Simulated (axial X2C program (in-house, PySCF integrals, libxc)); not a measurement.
Relativistic diatomic calculation, with input and output: NbAl

NbAl, single determinant with M_S = 3 and |Λ| = 0. Computed at this level: HF, spin-free X2C-1e, Nb dyall-cv3z, Al dyall-v3z (cores contracted) (axial X2C program (in-house, PySCF integrals, libxc)).

## Input
```
{"zs": [41, 13], "q": 0, "bas": ["dyall-cv3z", "dyall-v3z"], "levels": ["PBE0", "HF", "M06"], "cc": true, "r0": 2.73, "thr": -1.0, "nmax": 90, "npts": 10, "nst": 2, "ntry": 6}
```

The line is the task of a batch: nuclear charges, charge, bases, the levels to run, a first guess of the distance and further settings. This report covers HF without spin-orbit coupling. The log is that of the reference distance 2.569 Å.

Hardware: 1 thread of Intel Xeon @ 2.90GHz (Ice Lake), 64 GiB of memory available, shared host.

The run was one of a batch that the task file lists, launched with:
```bash
python <driver script> task.json out
```

## The program's output
```
spin-free X2C-1e  HF
basis functions 203  fitting functions 1010  grid points 5081
iter        total energy     max residual
   1      -4059.591812409     3.13e-01
   2      -4059.614831590     6.53e-03
   3      -4059.617040582     3.67e-03
   4      -4059.617829864     2.47e-03
   5      -4059.618392412     1.35e-03
   6      -4059.618726218     6.56e-04
   7      -4059.618805000     4.66e-04
   8      -4059.618832857     2.41e-04
   9      -4059.618838204     1.07e-04
  10      -4059.618839255     4.70e-05
  11      -4059.618839496     2.27e-05
  12      -4059.618839576     1.50e-05
  13      -4059.618839621     1.28e-05
  14      -4059.618839670     8.93e-06
  15      -4059.618839695     6.57e-06
  16      -4059.618839707     4.18e-06
  17      -4059.618839712     1.14e-06
  18      -4059.618839712     4.25e-07
converged
one-electron -5828.43935343  Coulomb 1795.11221366  exact exchange -136.08206717  xc functional 0.00000000  nuclear repulsion 109.79036723
correlated 8  virtual 266  natural virtual 90  E(MP2) -0.132035645  MP2 remainder -0.002576226
iter   CCSD correlation   residual
   1     -0.142568554   1.34e-01
   2     -0.149611341   6.57e-02
   3     -0.151076944   2.79e-02
   4     -0.151679793   1.36e-02
   5     -0.151823500   5.11e-03
   6     -0.151825051   2.09e-03
   7     -0.151841929   9.50e-04
   8     -0.151842293   3.78e-04
   9     -0.151841482   1.48e-04
  10     -0.151841641   4.97e-05
  11     -0.151841885   1.89e-05
  12     -0.151842077   6.99e-06
  13     -0.151842176   3.49e-06
  14     -0.151842212   1.83e-06
  15     -0.151842230   9.09e-07
(T) -0.009216423919344048  T1 0.0604  D1 0.1125  max T2 0.098
```

## The points of the curve

```tsv
R (Å)	E (hartree)	dipole (D; origin at the first atom, positive when the second is positive)	highest filled (eV)	lowest empty (eV)
2.415	−4059.614139	−3.35	−6.36	0.10
2.492	−4059.617542	−3.35	−6.44	0.10
2.569	−4059.618840	−3.28	−6.51	0.11
2.659	−4059.618340	−3.07	−6.57	0.14
2.749	−4059.616342	−2.50	−6.58	0.27
```

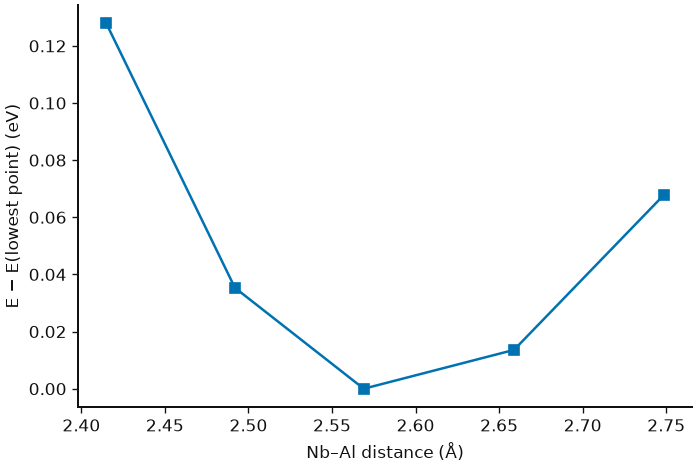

*Energy at 5 bond lengths, for one set of occupations held fixed; the line joins the points.*

A polynomial of degree 3 through 5 points gives rₑ = 2.590 Å, ωₑ = 295.0 cm⁻¹ and Bₑ = 0.1202 cm⁻¹. The minimum lies 0.59 eV below Nb + Al, each computed as one determinant at the same level.

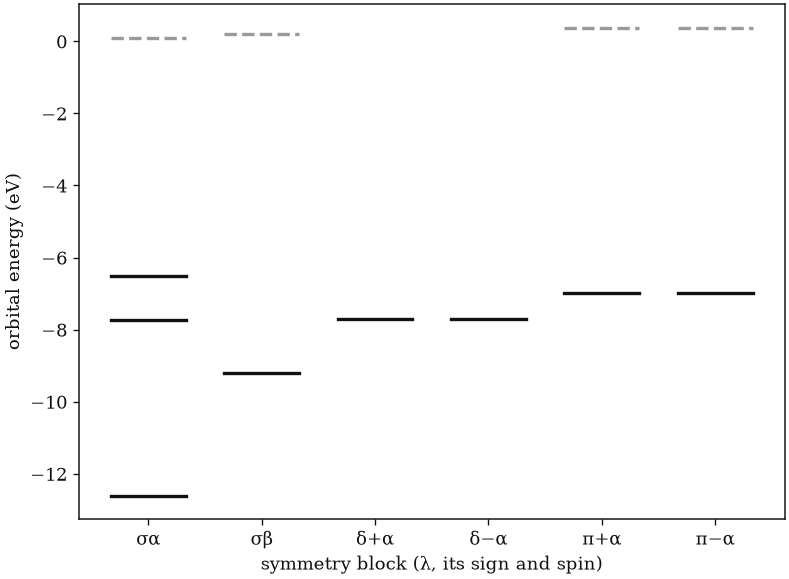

*Orbital energies near the frontier at 2.57 Å, filled (solid) and empty (dashed); a label such as π−α means λ = −1 and α spin.*

The highest filled orbital (σα; 52 % Al p, 34 % Nb s) lies at −6.51 eV, the lowest empty one (σα; 53 % Nb p, 28 % Nb s) at 0.11 eV.

## Results in brief

- outcome: converged
- bond length rₑ: 2.590 Å
- ωₑ: 295.0 cm⁻¹
- energy at the minimum: −4059.61888 hartree
- depth below the fragments: 0.59 eV
- largest ⟨S²⟩ along the curve: 12.03
- wall time: 2.7 s

## Remarks

Hartree–Fock lacks correlation, so it usually binds too weakly. Caveats: 5 of the 10 points asked for were kept.
